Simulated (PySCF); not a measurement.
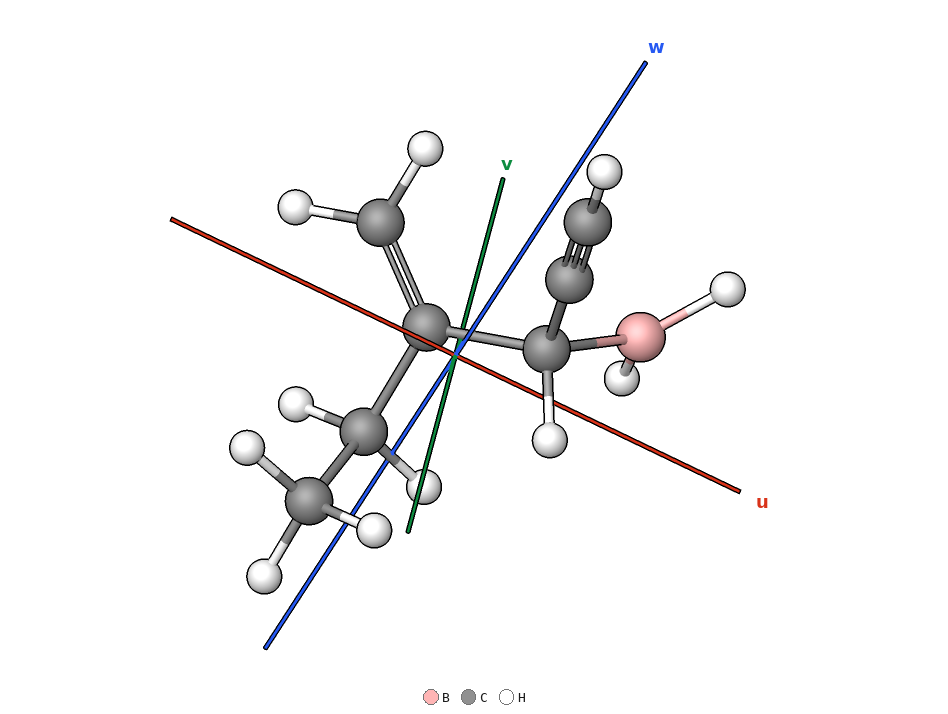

The lines u, v and w are the principal axes of the static dipole polarisability. Computed geometry: GFN2-xTB optimisation. No frequency run is at hand to confirm it as a minimum. Level of theory: CAM-B3LYP/def2-SVPD (PySCF 2.14.0).

Along which axis is the molecule most polarisable, and along which least?

Most along w, least along v.

Give the three principal values.

u 90.6, v 83.2, w 107.1 bohr³; mean 93.7, anisotropy 21.2 bohr³.

The geometry is semi-empirical. Around B such bond lengths and angles can be off by a tenth of an ångström or more and by several degrees, and values that hang on the shape move with them.

Time and hardware: the TDDFT CAM-B3LYP/def2-SVPD run behind this (19 atoms in its input) took 2.3 min of wall time on one thread of Arm Neoverse N1, with a peak memory of 1.2 GiB. The host was shared with other jobs, which can slow a run.
